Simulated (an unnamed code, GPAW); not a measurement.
# Screening of a field by BaS (001), 8 units, part 3 of 3

Wanted: the out-of-plane polarisability of BaS (001), 8 units.

GPAW 26.7.0 and the unnamed code; unnamed-code plane waves; layer without images along its normal, relaxation of atoms and in-plane cell (the session's first sound run).

So far. Step 9 (In a field): The dipole is now 0.473 e Å, against 2.3e-5 in the run without a field.

## Step 10: In a field

Level of this step: GPAW, PAW setups; slab in vacuum (GPAW).

run.py reads:

```python
import json
import numpy as np
from ase import Atoms
from gpaw import GPAW, PW
from gpaw.external import ConstantElectricField

slab = Atoms(
    ['Ba', 'S', 'Ba', 'S', 'Ba', 'S', 'Ba', 'S', 'Ba', 'S', 'Ba', 'S', 'Ba', 'S', 'Ba', 'S'],
    positions=[
        [2.26014, 2.26014, 9.00558],
        [0.00000, 0.00000, 9.00000],
        [-0.00000, -0.00000, 12.15719],
        [2.26014, 2.26014, 12.14635],
        [2.26014, 2.26014, 15.38451],
        [-0.00000, -0.00000, 15.39083],
        [-0.00000, -0.00000, 18.60685],
        [2.26014, 2.26014, 18.60358],
        [2.26014, 2.26014, 21.82633],
        [-0.00000, -0.00000, 21.82960],
        [0.00000, 0.00000, 25.04867],
        [2.26014, 2.26014, 25.04235],
        [2.26014, 2.26014, 28.27600],
        [0.00000, -0.00000, 28.28683],
        [0.00000, 0.00000, 31.42760],
        [2.26014, 2.26014, 31.43318]],
    cell=[[4.52028, -0.0, 0.0], [-0.0, 4.52028, 0.0], [0.0, 0.0, 40.4332]],
    pbc=[True, True, False])

slab.calc = GPAW(mode=PW(400), xc='PBE', kpts={'size': (6, 6, 1), 'gamma': True},
                 occupations={'name': 'fermi-dirac', 'width': 0.05}, nbands='160%',
                 convergence={'density': 1e-05}, maxiter=200,
                 poissonsolver={'dipolelayer': 'xy'},
                 external=ConstantElectricField(0.3, [0, 0, 1]),
                 symmetry={'tolerance': 1e-3}, txt='slab.txt')
result = {}
energy = slab.get_potential_energy()
fermi = slab.calc.get_fermi_level()
v = slab.calc.get_electrostatic_potential().mean((0, 1)) - fermi
n = slab.calc.get_pseudo_density().mean((0, 1))
L = slab.cell[2, 2]
z = np.arange(len(v)) * L / len(v)
low, high = slab.positions[:, 2].min(), slab.positions[:, 2].max()
below, above = np.interp([low - 6.8, high + 6.8], z, v)
slopes = [np.interp(x, z, np.gradient(v, z)) for x in (low - 6.8, high + 6.8)]
eps = np.array([[slab.calc.get_eigenvalues(k, s) for k in range(len(slab.calc.get_ibz_k_points()))]
                for s in range(slab.calc.get_number_of_spins())]) - fermi
top, bottom = eps[eps < 0].max(), eps[eps > 0].min()
dipole = slab.get_dipole_moment()[2]
print(f'energy {energy:.4f} eV, Fermi level {fermi:.4f} eV, dipole {dipole:.5f} e A')
print(f'potential 6.8 A off the faces, from the Fermi level: lower {below:.4f} eV, upper {above:.4f} eV')
print(f'slope of the potential there: lower {slopes[0]:.5f}, upper {slopes[1]:.5f} eV/A')
print(f'nearest levels on the mesh: {top:.4f} and {bottom:.4f} eV')
print('magnetic moment', round(slab.get_magnetic_moment(), 3))
result.update(energy=energy, fermi=fermi, dipole=dipole, below=below, above=above, slopes=slopes, edges=[top, bottom],
              z=z.tolist(), v=v.tolist(), n=n.tolist(), positions=slab.positions.tolist(),
              forces=slab.get_forces(apply_constraint=False).tolist(), moments=slab.get_magnetic_moments().tolist())
json.dump(result, open('result.json', 'w'))
```

Started as:

```bash
$ OMP_NUM_THREADS=1 OPENBLAS_NUM_THREADS=1 python run.py
```

Output:

```text
energy -80.5717 eV, Fermi level 2.7907 eV, dipole 0.70954 e A
potential 6.8 A off the faces, from the Fermi level: lower 6.1824 eV, upper -0.1012 eV
slope of the potential there: lower -0.00005, upper -0.00001 eV/A
nearest levels on the mesh: -0.4931 and 0.4567 eV
magnetic moment 0.0
```

The electrostatic potential energy of an electron (without an applied field's), less the Fermi level, planar mean oscillates, so the rows of the table below give means over windows of 3.21 Å about each position, cut where the curve ends. Its maxima inside the range that stand out by 2 % of the span (Å: eV): 2.5: 6.18, 10.5: 4.25, 13.8: 3.47, 17.0: 2.74, 20.2: 1.96, 23.4: 1.21, 26.7: 0.377, 29.8: -0.323. Its minima: 9.0: -20.4, 12.1: -20.8, 15.4: -22.0, 18.6: -22.8, 21.8: -23.6, 25.1: -23.6, 28.2: -24.9, 31.4: -25.8.

Electrostatic potential energy of an electron (without an applied field's), less the Fermi level, planar mean against z; means over each step:

| z (Å) | electrostatic potential energy of an electron (without an applied field's), less the Fermi level, planar mean (eV) |
| --- | --- |
| 1.60 | 6.00 |
| 4.81 | 6.17 |
| 8.02 | -2.25 |
| 11.23 | -4.09 |
| 14.44 | -4.73 |
| 17.65 | -5.51 |
| 20.86 | -6.24 |
| 24.07 | -7.08 |
| 27.28 | -7.78 |
| 30.49 | -8.69 |
| 33.70 | -0.950 |
| 36.91 | -0.101 |
| 40.12 | 0.0733 |

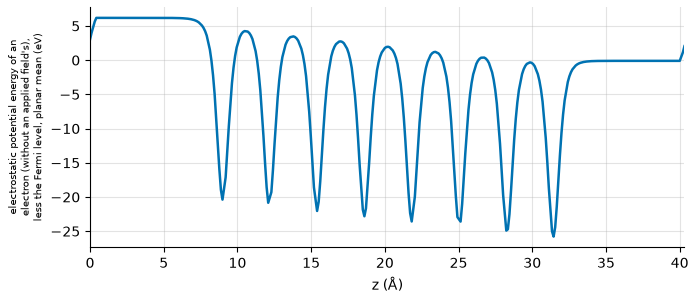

Electrostatic potential energy of an electron (without an applied field's), less the Fermi level, planar mean, plotted against z.

The dipole is now 0.710 e Å, against 2.3e-5 in the run without a field.

## Step 11: The series

The members are put on one axis.

This step: induced dipole against applied field (GPAW 26.7.0).

Dipole along the normal against field:

```csv
field (V/Å),dipole along the normal (e·Å)
-0.200,-0.473
-0.100,-0.236
-0.050,-0.118
0.000,2.3e-5
0.050,0.118
0.100,0.236
0.200,0.473
0.300,0.710
```

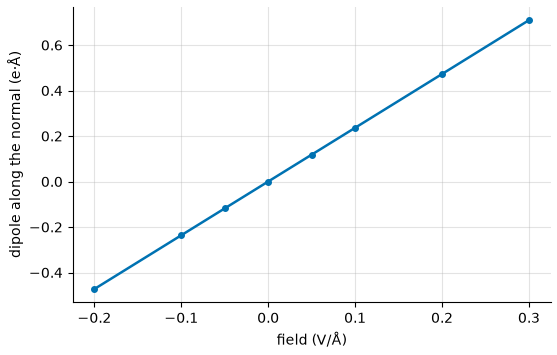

Dipole along the normal against field.

## Step 12: Summary of results

| Property | Result |
| --- | --- |
| work function, both faces (Fermi level placed in the gap by the smearing) | 3.16 eV |
| ionisation energy from the upper face (highest filled level on the mesh) | 4.19 eV |
| electron affinity from the upper face (lowest empty Kohn-Sham level on the mesh) | 2.18 eV |
| dipole along the normal | 2.3e-5 e Å, near the numerical noise |
| induced dipole per field | 2.36 e Å per V/Å |
| out-of-plane polarisability per area, α/(ε0 A) | 20.9 Å |

In words: The field induces 2.36 e Å per V/Å, a polarisable thickness α/(ε0 A) of 20.9 Å beside 22.4 Å between the outermost nuclei. A perfect conductor would give the distance between its two image planes; a dielectric of thickness t gives t(1 - 1/ε). The levels nearest the Fermi level on the mesh lie 2.01 eV apart, so the slab is gapped there: the smearing puts the Fermi level inside the gap, and from either face the ionisation energy is the work function plus 1.0 eV. Both are Kohn-Sham levels on the mesh, and semilocal gaps are too small, so the affinity tends to come out too large and the ionisation energy too small. The induced dipole is linear in the field over this range. With elements this heavy, spin-orbit coupling can move band edges by tenths of an eV. The layer's cell and atoms come from the relaxation; spin-orbit coupling and temperature are left out.

[Logs are printed without paths, hosts, clocks, repeated set-up lines and the standing remarks that a program may print on its own settings, such as how far it seeks lower states.]

[Hosts, paths, dates, database ids (printed as entryN), source tags and the programs' standing remarks are cut or masked in the printed files.]
